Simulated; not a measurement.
**AgC (built on the sites of a database entry of TlC): a soft mode frozen in**

Wanted: the energy along a soft mode of AgC (built on the sites of a database entry of TlC) and the structure at the end.

Program: an electronic-structure code. Level of theory: DFT LDA, scalar-relativistic, plane waves, PAW. Results are calculated unless marked as measured.

The structure was built from a prototype and need not be the compound's stable phase.

## (1) The structure

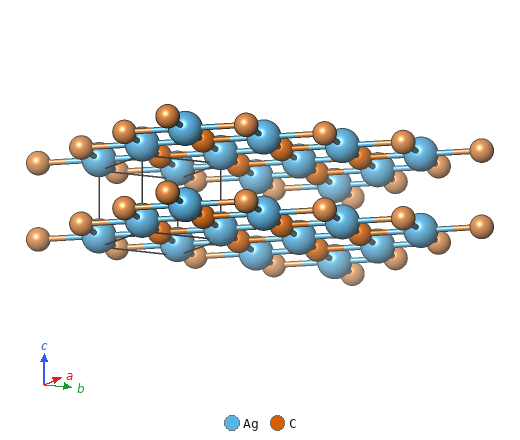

The starting structure, seen from a free direction (silver blue, carbon orange). 2×3×2 cells are drawn. Some periodic images of atoms are drawn too.

## (2) The dispersion

The cell comes from relaxations at this level that are not shown. Stability and thermal properties need the whole zone. Linear response on a 4×4×4 q mesh gives force constants as far as a supercell of that size would.

File input.yaml:

```yaml
crystal:
  lattice:
    - [3.0451901394, 0.0, 0.0]
    - [0.0, 3.0451901394, 0.0]
    - [0.0, 0.0, 2.6454642229]
  atoms:
    - { symbol: Ag, position: [0.0, 0.0, 0.145] }
    - { symbol: C, position: [0.5, 0.5, 0.145] }
kpoints:
  mp_grid: { grid: [12, 12, 16] }
hamiltonian:
  xc: lda
scf:
  occupations: { method: methfessel_paxton, width: 0.15 }
output:
  eigenvalues: true
phonons:
  method: dfpt
  qmesh: [4, 4, 4]
  temperatures: { t_max: 1000, t_step: 50 }
  qpath:
    path:
      - [[0.0, 0.0, 0.0], [0.0, 0.5, 0.0], [0.5, 0.5, 0.0], [0.0, 0.0, 0.0], [0.0, 0.0, 0.5], [0.0, 0.5, 0.5], [0.5, 0.5, 0.5], [0.0, 0.0, 0.5]]
      - [[0.0, 0.5, 0.0], [0.0, 0.5, 0.5]]
      - [[0.5, 0.5, 0.0], [0.5, 0.5, 0.5]]
    npoints: 10
```

Command:

```sh
$ dft run input.yaml --threads 4 --pin off --max-ram 7168MiB --backend cpu --events-out ev --progress --plain --runs-dir out
```

Numbers of over 12 decimals in the logs are rounded to 6 here.

Output:

```text
Warning: crystal.symmetry: narrowed to the stabiliser of the run's FFT grids — unitary ops 16 → 8. A phonons.method: dfpt run fills in the rows of the dynamical matrix that it does not solve by its symmetry operations, which is exact only for operations that map its FFT grids onto themselves: filled in by any other, the frequencies could depend on the order in which like atoms are typed, or, by more than the grids' own error, on where the crystal sits among the grids' points. Excluded: 8 operations. The run can therefore solve more perturbations, solve them on more k-points, or both, and cost more. [rest of the remark cut]
Engine: dft, aarch64-unknown-linux-gnu
Pseudopotentials: kind: paw
Pseudopotential: Ag, paw, valence charge 19, recommended cutoff 420 eV (normal), Ag.paw
Pseudopotential: C, paw, valence charge 4, recommended cutoff 420 eV (normal), C.paw
Functional definition: SPW92
  exchange = slater_x
  correlation = pw_c
Crystal: 2 atoms, lattice volume = 24.532 Å³
Basis set: ecut = 420 eV, 473 PW (Γ), exchange–correlation on 48×48×36 points (8 copies of the dense FFT grid, shifted against one another)
Bands: 16, of which v1, the nominal top of the filled ones, is band 12 counted from 1 (11 counted from 0)
Symmetry: 16 space group operations
k-points: 252 of 2304 (irreducible under 8 space group operations, time reversal used)
Non-local potential: Ag, projectors of the file, l = 0: 3, l = 1: 2, l = 2: 2, l = 3: 1
Non-local potential: C, projectors of the file, l = 0: 2, l = 1: 2, l = 2: 1
PAW form: soft (Blöchl's): semilocal exchange-correlation on the pseudo side does not see the compensation charge
PAW frozen core: Ag, regenerated for the run's functional, and the local potential with it (the file was generated under x = pbe(κ = 0.804, μ = 0.219515), c = pbe(β = 0.066725))
PAW frozen core: C, regenerated for the run's functional, and the local potential with it (the file was generated under x = pbe(κ = 0.804, μ = 0.219515), c = pbe(β = 0.066725))
PAW one-centre angular grid: Ag, 590 points (default); XC on 64 Gauss nodes
PAW one-centre angular grid: C, 110 points (default); XC on 64 Gauss nodes
Initial density: superposition of atomic densities (neutral atoms: chi_scale 0, normalization atom), corrected by the library's trained network
Initial wavefunctions: pseudopotential atomic-orbital guess
Functional: x = slater, c = lda
SCF iter   1: F=—  HF=-7696.593899 eV  |F-HF|=—  |Δ(HF+E_count)|=         —  Δρ=1.38e-2  dr2=4.31e-2  ethr=1.77e-3  ⟨swp⟩=4.4  Hψ=17379  notcnv=0
preconditioner: auto → none  [metal: Δε(μ)=0.002 eV  Ē_g=12.588 eV  σ=0.150 eV  W_gap=0.01  n_scr=6 (ndim 8)  ℏωp=29.0 eV  f_vac=0.000  D(μ)=1.38/eV (n_scr^D=18)  sad-step TF]
SCF iter   2: F=—  HF=-7696.587863 eV  |F-HF|=—  |Δ(HF+E_count)|=   6.04e-3  S|Δr|=    0.00e0  Δρ=7.02e-3  dr2=1.26e-2  ethr=1.87e-4  ⟨swp⟩=1.0  Hψ=6048  notcnv=0
SCF iter   3: F=—  HF=-7696.585223 eV  |F-HF|=—  |Δ(HF+E_count)|=   2.64e-3  S|Δr|=    0.00e0  Δρ=1.02e-3  dr2=2.89e-4  ethr=5.46e-5  ⟨swp⟩=1.4  Hψ=4540  notcnv=0
SCF iter   4: F=—  HF=-7696.585164 eV  |F-HF|=—  |Δ(HF+E_count)|=   5.92e-5  S|Δr|=    0.00e0  Δρ=1.58e-4  dr2=2.76e-6  ethr=1.26e-6  ⟨swp⟩=2.4  Hψ=5383  notcnv=0
SCF iter   5: F=—  HF=-7696.585170 eV  |F-HF|=—  |Δ(HF+E_count)|=   5.66e-6  S|Δr|=    0.00e0  Δρ=1.83e-5  dr2=5.68e-8  ethr=1.20e-8  ⟨swp⟩=2.0  Hψ=6305  notcnv=0
SCF iter   6: F=—  HF=-7696.585166 eV  |F-HF|=—  |Δ(HF+E_count)|=   3.94e-6  S|Δr|=    0.00e0  Δρ=2.03e-6  dr2=7.14e-10  ethr=2.47e-10  ⟨swp⟩=2.6  Hψ=6599  notcnv=0
SCF iter   7: F=-7696.585166 eV  HF=-7696.585166 eV  |F-HF|=0.00e0  |Δ(HF+E_count)|=  2.31e-10  S|Δr|=    0.00e0  Δρ=1.64e-7  dr2=5.46e-12  ethr=1.00e-12  ⟨swp⟩=4.7  Hψ=18945  notcnv=0
SCF 1 converged in 7 iterations: F = -7696.585166 eV  dr2 = 5.46e-12
  greatest PAW one-centre occupation: 1.003 electrons in one spin orbital (limit 2), on the Ag atom at site 0 (counted from 0), in its partial waves of l = 0
phonons: the bands overlap, so this run is a metal and interpolates without the dipole-dipole term. If the crystal is really an insulator or semiconductor, its LO-TO splitting is missing
NSCF: frozen V_eff on 252 k-points
NSCF: frozen V_eff on 441 k-points
DFPT response loops at q = (0, 0, 0) (fractional): preconditioner auto → Kerker (q_TF=auto, 2.699 Å⁻¹) (partly filled bands, converged f_vac=0.000); β = 1.00, the filter's whole step (`scf.mixing.beta` (0.50) is not read by the response loops under this deck's `scf.mixing.preconditioner`; to damp them name `kerker` or `kerker_dos`, under which they read `scf.mixing.beta`, and type it under 1.00, their step now; both keys bind the ground state too); Broyden in place of MSR1
NSCF: frozen V_eff on 1568 k-points
DFPT response loops at q = (0, 0, 0.25) (fractional): mixed as the last ones told, above
NSCF: frozen V_eff on 882 k-points
DFPT response loops at q = (0, 0, -0.5) (fractional): mixed as the last ones told, above
NSCF: frozen V_eff on 1512 k-points
DFPT response loops at q = (0, 0.25, 0) (fractional): mixed as the last ones told, above
NSCF: frozen V_eff on 2688 k-points
DFPT response loops at q = (0, 0.25, 0.25) (fractional): mixed as the last ones told, above
NSCF: frozen V_eff on 1512 k-points
DFPT response loops at q = (0, 0.25, -0.5) (fractional): mixed as the last ones told, above
NSCF: frozen V_eff on 882 k-points
DFPT response loops at q = (0, -0.5, 0) (fractional): mixed as the last ones told, above
NSCF: frozen V_eff on 1568 k-points
DFPT response loops at q = (0, -0.5, 0.25) (fractional): mixed as the last ones told, above
NSCF: frozen V_eff on 882 k-points
DFPT response loops at q = (0, -0.5, -0.5) (fractional): mixed as the last ones told, above
NSCF: frozen V_eff on 2592 k-points
DFPT response loops at q = (0.25, 0.25, 0) (fractional): mixed as the last ones told, above
NSCF: frozen V_eff on 4608 k-points
DFPT response loops at q = (0.25, 0.25, 0.25) (fractional): mixed as the last ones told, above
NSCF: frozen V_eff on 2592 k-points
DFPT response loops at q = (0.25, 0.25, -0.5) (fractional): mixed as the last ones told, above
NSCF: frozen V_eff on 1512 k-points
DFPT response loops at q = (0.25, -0.5, 0) (fractional): mixed as the last ones told, above
NSCF: frozen V_eff on 2688 k-points
DFPT response loops at q = (0.25, -0.5, 0.25) (fractional): mixed as the last ones told, above
NSCF: frozen V_eff on 1512 k-points
DFPT response loops at q = (0.25, -0.5, -0.5) (fractional): mixed as the last ones told, above
NSCF: frozen V_eff on 882 k-points
DFPT response loops at q = (-0.5, -0.5, 0) (fractional): mixed as the last ones told, above
NSCF: frozen V_eff on 1568 k-points
DFPT response loops at q = (-0.5, -0.5, 0.25) (fractional): mixed as the last ones told, above
NSCF: frozen V_eff on 882 k-points
DFPT response loops at q = (-0.5, -0.5, -0.5) (fractional): mixed as the last ones told, above
SCF converged after 7 iterations
Stability not checked: this state was not tested for a lower state beside it, because cold or Methfessel-Paxton smearing, or corrected tetrahedra, fill the levels in a way that the test cannot read (fill_not_monotonic; see scf.lower_state_search)
Free energy (F): -7696.585166 eV
Harris-Foulkes:  -7696.585166 eV  (|F-HF|=0.00e0)
Internal energy: -7696.584633 eV  (E = F + TS)
E sigma→0 (E₀):  -7696.585032 eV
Entropy (-TS):   -0.000533 eV (-0.266 meV/atom)
Fermi energy:    14.635890 eV
--- Per-component energies (eV) ---
  E_band       = -269.863557
  E_kinetic    = 608.251406
  E_local      = -2580.860005  (includes V_loc(G=0)·N_el)
  E_nonlocal   = 112.954393
  E_hartree    = 1148.522261
  E_xc         = -230.251310
  E_vxc        = -292.417181  (∫ρ·V_xc dr)
  E_paw        = -3858.192186  (= ΣΔE_a)
  E_vpaw       = -414.837077  (= ΣTr[D̂ρ^β])
  E_aug_tail   = 0.000267  (compensation charges beyond the density's cutoff)
  E_ewald      = -2897.797099
  E_core_change = 0.787640  (= ΣΔE_core)
  E_smearing   = -0.000533  (= −TS)
  E_closure    = 0.000000  (closes the sum)
  Σ components = -7696.585166   (vs F -7696.585166, Δ=0.00e0)
--- Band table (eV; the first three rows and the last of 252) ---
  k-point 0: bands = [... 8 lower, 10.5687, 10.5687, 13.8408, 13.8408, 16.8190, 19.5651, 27.6388, 29.6263]
  k-point 1: bands = [... 8 lower, 10.5036, 10.5036, 13.8890, 13.8890, 16.5606, 19.6036, 27.6537, 29.7800]
  k-point 2: bands = [... 8 lower, 10.3267, 10.3267, 14.0214, 14.0214, 15.8831, 19.7107, 27.6986, 29.9886]
  k-point 251: bands = [... 8 lower, 11.2083, 12.2118, 12.2118, 12.4451, 14.0619, 20.5296, 24.2176, 25.1367]
--- Phonons (Γ-DFPT): 4 representative perturbations + reference (Σ response iterations 14) ---
  ASR residual: 8.049e-5 → 0.000e0 eV/Å²; symmetrization residual: 1.171e-7 eV/Å²
  The last average, over the group as it would stand without the narrowing to the FFT grids, took up to 6.163e-32 eV/Å² of the zone centre's force constants
  ASR residual per site (eV/Å²): 7.25e-5 8.05e-5
  Γ frequencies (cm⁻¹): 0.00 0.00 0.00 158.10 382.08 382.08
--- Phonons (arbitrary-q DFPT): 18 irreducible q on the 4×4×4 mesh ---
  q = [0.0000, 0.0000, 0.0000] (star 1, of the zone-centre solve; hermiticity 4.04e-8, symmetrization 2.40e-13, taken by the last average 1.53e-16): -0.00 0.00 0.00 158.10 382.08 382.08
  q = [0.0000, 0.0000, 0.2500] (star 2, 4 solved perturbations in 2464 linear systems a pass and spin channel, the states on 784 of 2304 k-point pairs; hermiticity 2.14e-7, symmetrization 1.55e-13, taken by the last average 8.53e-8): -274.89 40.62 40.62 152.52 362.84 362.84
  q = [0.0000, 0.0000, -0.5000] (star 1, 4 solved perturbations in 1386 linear systems a pass and spin channel, the states on 441 of 2304 k-point pairs; hermiticity 7.30e-9, symmetrization 6.41e-13, taken by the last average 4.80e-17): -535.30 59.15 59.15 217.14 283.48 283.48
  q = [0.0000, 0.2500, 0.0000] (star 4, 6 solved perturbations on 756 of 2304 k-point pairs; hermiticity 2.93e-7, symmetrization 2.92e-14, taken by the last average 2.28e-7): 35.68 93.98 104.38 131.39 423.44 451.75
  q = [0.0000, 0.2500, 0.2500] (star 8, 6 solved perturbations on 1344 of 2304 k-point pairs; hermiticity 1.51e-7, symmetrization 2.32e-14, taken by the last average 5.46e-8): -293.38 102.26 118.45 161.43 432.24 432.65
  q = [0.0000, 0.2500, -0.5000] (star 4, 6 solved perturbations on 756 of 2304 k-point pairs; hermiticity 1.16e-7, symmetrization 1.50e-14, taken by the last average 5.83e-8): -594.71 108.19 118.67 218.36 421.13 431.19
  q = [0.0000, -0.5000, 0.0000] (star 2, 6 solved perturbations on 441 of 2304 k-point pairs; hermiticity 1.72e-7, symmetrization 3.84e-12, taken by the last average 1.18e-7): 23.55 62.41 155.78 178.42 437.82 520.22
  q = [0.0000, -0.5000, 0.2500] (star 4, 6 solved perturbations on 784 of 2304 k-point pairs; hermiticity 2.65e-7, symmetrization 4.45e-14, taken by the last average 9.61e-8): -313.11 156.11 163.58 178.43 459.95 516.01
  q = [0.0000, -0.5000, -0.5000] (star 2, 6 solved perturbations on 441 of 2304 k-point pairs; hermiticity 1.69e-7, symmetrization 1.57e-14, taken by the last average 8.60e-8): -630.62 156.78 173.17 219.96 459.98 486.64
  q = [0.2500, 0.2500, 0.0000] (star 4, 4 solved perturbations in 3996 linear systems a pass and spin channel, the states on 1296 of 2304 k-point pairs; hermiticity 1.62e-7, symmetrization 9.42e-13, taken by the last average 7.79e-8): 10.71 57.91 110.83 165.42 422.45 478.16
  q = [0.2500, 0.2500, 0.2500] (star 8, 4 solved perturbations in 7104 linear systems a pass and spin channel, the states on 2304 of 2304 k-point pairs; hermiticity 1.29e-7, symmetrization 2.29e-13, taken by the last average 2.94e-8): -296.92 35.19 149.26 162.60 407.76 489.17
  q = [0.2500, 0.2500, -0.5000] (star 4, 4 solved perturbations in 3996 linear systems a pass and spin channel, the states on 1296 of 2304 k-point pairs; hermiticity 5.78e-8, symmetrization 6.04e-13, taken by the last average 1.86e-8): -619.00 43.60 144.65 213.46 384.28 490.57
  q = [0.2500, -0.5000, 0.0000] (star 4, 6 solved perturbations on 756 of 2304 k-point pairs; hermiticity 2.24e-7, symmetrization 2.17e-14, taken by the last average 1.17e-7): 76.70 98.50 103.35 114.55 452.35 475.42
  q = [0.2500, -0.5000, 0.2500] (star 8, 6 solved perturbations on 1344 of 2304 k-point pairs; hermiticity 2.44e-7, symmetrization 2.10e-14, taken by the last average 7.72e-8): -301.42 114.78 116.93 153.69 469.37 472.73
  q = [0.2500, -0.5000, -0.5000] (star 4, 6 solved perturbations on 756 of 2304 k-point pairs; hermiticity 2.13e-7, symmetrization 1.32e-14, taken by the last average 7.23e-8): -597.56 109.23 115.56 210.78 462.59 466.53
  q = [-0.5000, -0.5000, 0.0000] (star 1, 4 solved perturbations in 1386 linear systems a pass and spin channel, the states on 441 of 2304 k-point pairs; hermiticity 2.78e-8, symmetrization 5.88e-13, taken by the last average 1.56e-16): -91.57 -91.57 80.19 120.23 450.27 450.27
  q = [-0.5000, -0.5000, 0.2500] (star 2, 4 solved perturbations in 2464 linear systems a pass and spin channel, the states on 784 of 2304 k-point pairs; hermiticity 1.51e-7, symmetrization 3.59e-13, taken by the last average 7.10e-9): -299.37 -73.87 -73.87 146.93 438.59 438.59
  q = [-0.5000, -0.5000, -0.5000] (star 1, 4 solved perturbations in 1386 linear systems a pass and spin channel, the states on 441 of 2304 k-point pairs; hermiticity 8.79e-8, symmetrization 3.05e-13, taken by the last average 1.08e-16): -560.51 -112.22 -112.22 203.43 395.44 395.44
  sum rule: each row above includes the acoustic sum rule's correction from the zone centre's row sums; it moved no ω² by more than (1.35 cm⁻¹)²
  mesh force constants: q→R imaginary residual 0.00e0; ASR residual 8.049e-5 → 0.000e0 eV/Å²; symmetrization residual 3.553e-15 eV/Å²
  interpolated dispersion: 93 rows × 6 modes
  density of states and harmonic sums: on the 20×20×24 q-mesh, interpolated from the force constants of a 4×4×4 supercell (no non-analytic term)
  largest difference from the sums on the solved wave vectors: F 5.03e-3 eV, S 5.52e-6 and C_V 4.59e-6 eV/K
  zero-point energy: 0.078163 eV/cell   skipped modes (ω ≤ 0): 829, of them read as no rigid motion or as one in doubt: 826 (9.156e-1 modes/cell left out, lowest -630.62 cm⁻¹)   left out of the sums: 1.53e-1 of the cell's modes: C_V's classical limit lies that fraction below 3 k_B per atom; for a crystal, a wire or a layer, F and S can be off by more, and a phonons.interpolated_qmesh denser along its periods is the remedy for the sampling
```

Wall time 9.3 min (4 threads of Arm Neoverse V2, shared host); peak memory 2.2 GiB; 36 min of CPU time.

Reading the cycles: dr2 is the Hartree energy of the density residual (eV), the measure of convergence; HF is the Harris–Foulkes estimate of the energy, which meets the free energy F at convergence.

Numbers from this step:

```yaml
volume_per_atom: 12.27 Å³
gap_on_the_k_mesh: 0 eV
sum_rule_residual_before_enforcement: 8.05e-5 eV/Å²
lowest_frequency_on_the_path: -630.6 cm⁻¹
point_group: 4/mmm
highest_frequency_on_the_path_or_at_a_solved_wavevector: 521.4 cm⁻¹
highest_optical_mode_at_the_zone_centre_no_lo_to_term: 382.1 cm⁻¹
lowest_optical_zone_centre_mode: 158.1 cm⁻¹
lowest_mode_on_the_q_mesh_acoustic_modes_at_gamma_apart: -630.6 cm⁻¹
```

Frequencies (cm⁻¹) solved at each irreducible wavevector; negative means imaginary. Frequencies by wavevector, by row:

| q in reciprocal lattice units | star | mode 1 | mode 2 | mode 3 | mode 4 | mode 5 | mode 6 |
| --- | --- | --- | --- | --- | --- | --- | --- |
| 0 0 0 | 1 | 0 | 0 | 0 | 158.1 | 382.1 | 382.1 |
| 0 0 0.25 | 2 | -274.9 | 40.6 | 40.6 | 152.5 | 362.8 | 362.8 |
| 0 0 -0.5 | 1 | -535.3 | 59.1 | 59.1 | 217.1 | 283.5 | 283.5 |
| 0 0.25 0 | 4 | 35.7 | 94 | 104.4 | 131.4 | 423.4 | 451.8 |
| 0 0.25 0.25 | 8 | -293.4 | 102.3 | 118.5 | 161.4 | 432.2 | 432.6 |
| 0 0.25 -0.5 | 4 | -594.7 | 108.2 | 118.7 | 218.4 | 421.1 | 431.2 |
| 0 -0.5 0 | 2 | 23.6 | 62.4 | 155.8 | 178.4 | 437.8 | 520.2 |
| 0 -0.5 0.25 | 4 | -313.1 | 156.1 | 163.6 | 178.4 | 459.9 | 516 |
| 0 -0.5 -0.5 | 2 | -630.6 | 156.8 | 173.2 | 220 | 460 | 486.6 |
| 0.25 0.25 0 | 4 | 10.7 | 57.9 | 110.8 | 165.4 | 422.4 | 478.2 |
| 0.25 0.25 0.25 | 8 | -296.9 | 35.2 | 149.3 | 162.6 | 407.8 | 489.2 |
| 0.25 0.25 -0.5 | 4 | -619 | 43.6 | 144.7 | 213.5 | 384.3 | 490.6 |
| 0.25 -0.5 0 | 4 | 76.7 | 98.5 | 103.3 | 114.5 | 452.4 | 475.4 |
| 0.25 -0.5 0.25 | 8 | -301.4 | 114.8 | 116.9 | 153.7 | 469.4 | 472.7 |
| 0.25 -0.5 -0.5 | 4 | -597.6 | 109.2 | 115.6 | 210.8 | 462.6 | 466.5 |
| -0.5 -0.5 0 | 1 | -91.6 | -91.6 | 80.2 | 120.2 | 450.3 | 450.3 |
| -0.5 -0.5 0.25 | 2 | -299.4 | -73.9 | -73.9 | 146.9 | 438.6 | 438.6 |
| -0.5 -0.5 -0.5 | 1 | -560.5 | -112.2 | -112.2 | 203.4 | 395.4 | 395.4 |

Interpolated from a 4×4×4 q mesh. Phonon branches along the path, in cm⁻¹:

```csv
point,branch 1,branch 2,branch 3,branch 4,branch 5,branch 6
Γ,0,0,0,158,382,382
X,24,62,156,178,438,520
M,-92,-92,80,120,450,450
Γ,0,0,0,158,382,382
Z,-535,59,59,217,284,284
R,-631,157,173,220,460,487
A,-560,-112,-112,203,395,395
Z,-535,59,59,217,284,284
jump to X,24,62,156,178,438,520
R,-631,157,173,220,460,487
jump to M,-92,-92,80,120,450,450
A,-560,-112,-112,203,395,395
```

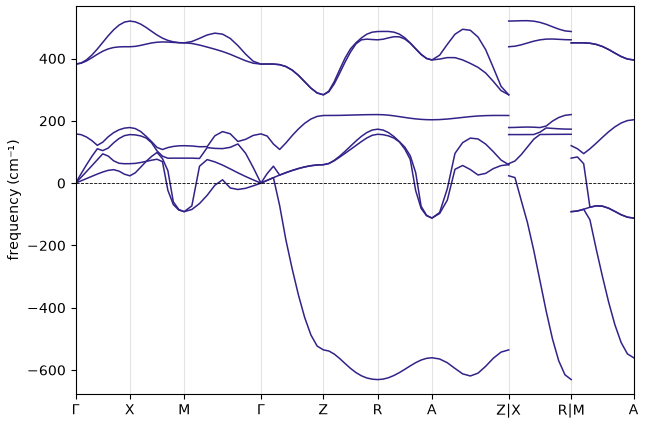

Phonon branches along the path.

Symmetry leaves 18 wavevectors to solve. The lowest mode among them, the acoustic zeros apart, lies at q = (0, -0.5, -0.5) and is imaginary, 630.6i cm⁻¹, so the energy falls along it.

## (3) The mode frozen in, largest atomic shift 0 Å

The mode followed lies at q = (0.25, 0.25, -0.5) with frequency 619.0i cm⁻¹, one of the unstable modes though not the softest. At small amplitude the distorted cell has space group no. 65 by a symmetry search on the positions. The undistorted cell that holds it gives the zero of energy on the same k mesh.

System of this step: AgC (built on the sites of a database entry of TlC). It takes space group P4/mmm (No. 123, tetragonal). The conventional cell has a = 3.045 Å, b = 3.045 Å, c = 2.645 Å, α = 90.00°, β = 90.00°, γ = 90.00°. Nearest to Ag lie 4 C at 2.15 Å. Nearest to C lie 4 Ag at 2.15 Å. Farther neighbours are not listed.

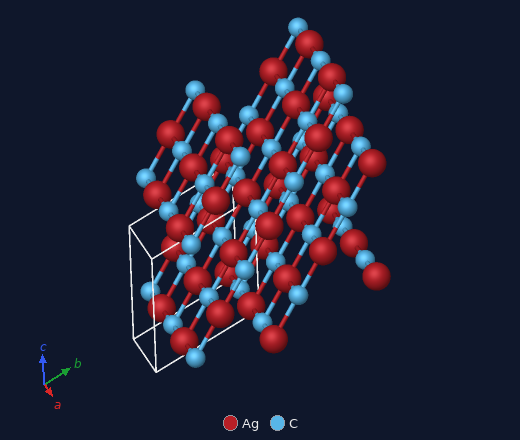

The cell of this step (silver red, carbon blue). 2×2×2 cells are drawn. Some periodic images of atoms are drawn too.

File input.yaml:

```yaml
crystal:
  lattice:
    - [-3.0451901394, 3.0451901394, 0.0]
    - [-3.0451901394, -3.0451901394, -2.6454642229]
    - [-3.0451901394, -3.0451901394, 2.6454642229]
  atoms:
    - { symbol: Ag, position: [0.0, 0.4275, 0.5725] }
    - { symbol: Ag, position: [0.5, 0.1775, 0.3225] }
    - { symbol: Ag, position: [0.0, 0.9275, 0.0725] }
    - { symbol: Ag, position: [0.5, 0.6775, 0.8225] }
    - { symbol: C, position: [0.5, 0.4275, 0.5725] }
    - { symbol: C, position: [0.0, 0.1775, 0.3225] }
    - { symbol: C, position: [0.5, 0.9275, 0.0725] }
    - { symbol: C, position: [0.0, 0.6775, 0.8225] }
kpoints:
  mp_grid: { grid: [8, 8, 8] }
hamiltonian:
  xc: lda
scf:
  occupations: { method: methfessel_paxton, width: 0.15 }
output:
  forces: true
  stress: true
  eigenvalues: true
```

Output:

```text
[...]
Crystal: 8 atoms, lattice volume = 98.127 Å³
Basis set: ecut = 420 eV, 1905 PW (Γ)
Bands: 56, of which v1, the nominal top of the filled ones, is band 46 counted from 1 (45 counted from 0)
Symmetry: 32 space group operations
[...]
k-points: 105 of 512
[...]
k-point 0: bands = [... 42 lower, 12.6906, 13.2209, 13.8429, 13.8442, 14.4087, 14.4087, 16.4391, 16.4391, ... 6 higher]
  k-point 1: bands = [... 42 lower, 13.1798, 13.3381, 13.8858, 13.8917, 14.1246, 14.5593, 16.0171, 16.0659, ... 6 higher]
  k-point 2: bands = [... 42 lower, 13.5937, 13.7168, 13.7570, 13.9984, 14.0203, 14.5857, 15.3354, 15.4771, ... 6 higher]
  k-point 104: bands = [... 42 lower, 12.6906, 12.6906, 14.4076, 14.4076, 16.4397, 16.4397, 18.1455, 18.1455, ... 6 higher]
[key lines of the parts left out:]
SCF converged after 6 iterations
Free energy (F): -30786.364222 eV
Fermi energy:    14.625820 eV
P = ⅓ Tr σ = -0.1176 GPa (-1.176 kbar)
```

Run time: 6.4 s. Hardware: 4 threads; peak memory 0.66 GiB; 25 s of CPU time.

This step gave:

* pressure: -0.1176 GPa
* energy from the undistorted cell: 0 meV/atom

The run ends at a pressure of -0.12 GPa.

[end of part 1 of 3]

[Logs are printed without paths, hosts, clocks, repeated set-up lines and the standing remarks that a program may print on its own settings, such as how far it seeks lower states.]

[Hosts, paths, dates, database ids (printed as entryN), source tags and the programs' standing remarks are cut or masked in the printed files.]
